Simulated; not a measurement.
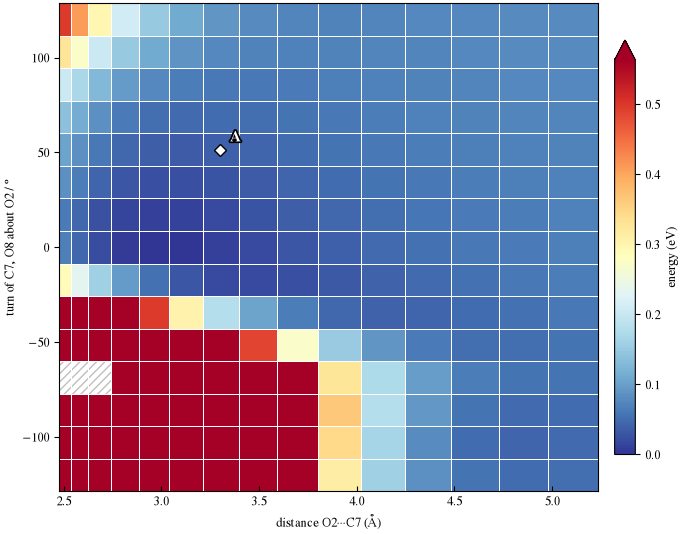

The pair CH₄O···CO. The turn is about an axis along (−0.19, 0.98, −0.07) in the frame of the relaxed pair, normal to the line between the partners. The first coordinate is: distance O2···C7; the second: turn of C7, O8 about O2. The scan uses a 15 × 15 grid. At 3 points there is no value (left out of the scan, as a rule where atoms come close). Points are written as (first, second). Energies are in eV, from the lowest grid point. Energies and slopes of some neighbouring points disagree (a jump in structure or state, or too coarse a mesh). Level of theory: RKS PBE0-D4/def2-SVPD.

The picture shows one coloured cell a grid point, one colour for all values above the top of the scale, hatched blanks where no value was computed, the point A.

### Which way does the force act at A, and how strong is it?

A, at (3.302 Å, 51.4°), is not a stationary point. The computed force is 0.025 eV for each Å towards smaller values of distance O2···C7 and 0.00061 eV for each degree towards smaller values of turn of C7, O8 about O2.

The run behind this (8 atoms in its input) took 13 min on one thread of Arm Neoverse V1. Command: `dft run input.yaml --threads 1 --pin off --max-ram 2560MiB --backend cpu --events-out ev --progress --plain --runs-dir out`. The host was shared, and the program was a development build.
